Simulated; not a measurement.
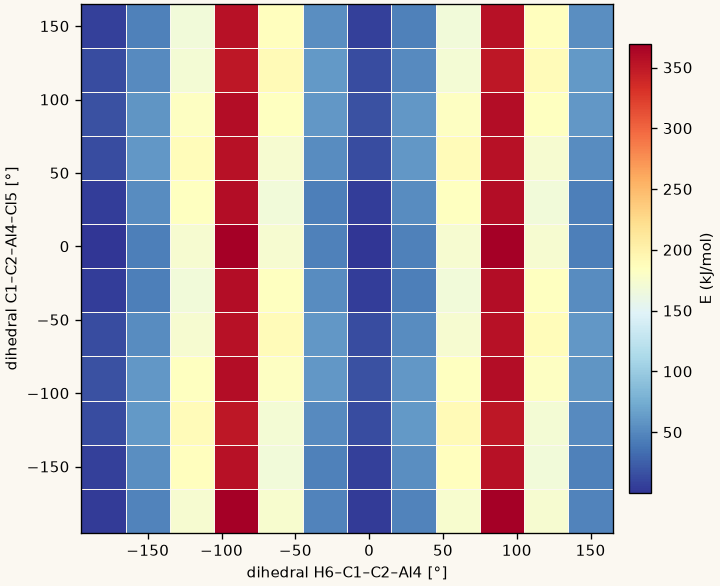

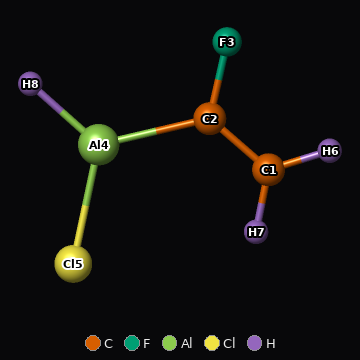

Energy landscape of C₂H₃AlClF, SMILES C=[C](F)[AlH][Cl]. Coordinates scanned: (1) dihedral H6–C1–C2–Al4; (2) dihedral C1–C2–Al4–Cl5. Nothing is relaxed (all other coordinates rigid). The scan uses a 12 × 12 grid; 76 points were computed and 68 follow by symmetry. Points are written as (first, second). Energies are in kJ/mol, from the relaxed molecule at the same level. Energies and slopes of some neighbouring points disagree (a jump in structure or state, or too coarse a mesh). The dihedral twists a double bond; near 90° a spin-restricted reference is unreliable. The calculation used an electronic-structure code, RKS CAM-B3LYP-D4/def2-SVP.

The picture shows one coloured cell a grid point. The second picture is the structure at the lowest point.

**Where are the lowest and the highest points?**

The lowest grid point is at (−180°, 0°), 0 kJ/mol from the relaxed molecule at the same level. Some other grid points that lie below all their computed neighbours, which need not make them true minima: (0°, 0°) (0.23 kJ/mol higher); (−180°, −180°) (3.3 kJ/mol higher); (0°, −180°) (3.5 kJ/mol higher). The highest grid point, (−90°, 0°), lies 370 kJ/mol above the lowest.

Grid values (kJ/mol):

| dihedral C1–C2–Al4–Cl5 ↓, dihedral H6–C1–C2–Al4 → | −180 | −150 | −120 | −90 | −60 | −30 | 0 | 30 | 60 | 90 | 120 | 150 |
| --- | --- | --- | --- | --- | --- | --- | --- | --- | --- | --- | --- | --- |
| 150 | 6 | 46 | 168 | 355 | 185 | 54 | 7 | 46 | 168 | 356 | 185 | 54 |
| 120 | 13 | 52 | 171 | 351 | 191 | 61 | 13 | 52 | 172 | 351 | 190 | 61 |
| 90 | 17 | 59 | 182 | 359 | 185 | 60 | 17 | 59 | 182 | 359 | 184 | 60 |
| 60 | 13 | 60 | 189 | 356 | 174 | 52 | 14 | 61 | 189 | 356 | 174 | 52 |
| 30 | 5 | 53 | 184 | 359 | 169 | 44 | 5 | 53 | 184 | 358 | 168 | 44 |
| 0 | 0 | 45 | 173 | 370 | 174 | 45 | 0 | 45 | 174 | 369 | 173 | 45 |
| −30 | 5 | 44 | 168 | 358 | 184 | 53 | 5 | 44 | 169 | 359 | 184 | 53 |
| −60 | 13 | 52 | 174 | 356 | 189 | 61 | 14 | 52 | 174 | 356 | 189 | 60 |
| −90 | 17 | 60 | 184 | 359 | 182 | 59 | 17 | 60 | 185 | 359 | 182 | 59 |
| −120 | 13 | 61 | 190 | 351 | 172 | 52 | 13 | 61 | 191 | 351 | 171 | 52 |
| −150 | 6 | 54 | 185 | 356 | 168 | 46 | 7 | 54 | 185 | 355 | 168 | 46 |
| −180 | 3 | 47 | 174 | 369 | 175 | 47 | 3 | 47 | 175 | 369 | 174 | 47 |

The input of one point:

```yaml
crystal:
  periodic: [false, false, false]
  atoms:
    - { symbol: C, position_ang: [-0.269528, 0.467323, 1.317553] }
    - { symbol: C, position_ang: [0.549095, -0.053776, 0.404042] }
    - { symbol: F, position_ang: [1.82254, -0.343046, 0.766916] }
    - { symbol: Al, position_ang: [0.07406, -0.447086, -1.445607] }
    - { symbol: Cl, position_ang: [-1.902959, 0.009639, -1.981976] }
    - { symbol: H, position_ang: [0.068909, 0.661205, 2.340021] }
    - { symbol: H, position_ang: [-1.299518, 0.708765, 1.049747] }
    - { symbol: H, position_ang: [1.049608, -1.060104, -2.506702] }
basis:
  gaussian: { orbitals: def2-SVP }
hamiltonian:
  xc: { name: CAM-B3LYP }
  dispersion: d4
output:
  forces: true
```

Each point was launched as `dft run input.yaml --threads 1 --pin off --max-ram 2560MiB --backend cpu --events-out ev --progress --plain --runs-dir out`. Time for the 76 points that were run: 7.3 min on 1 thread of Arm Neoverse V1 (shared host).
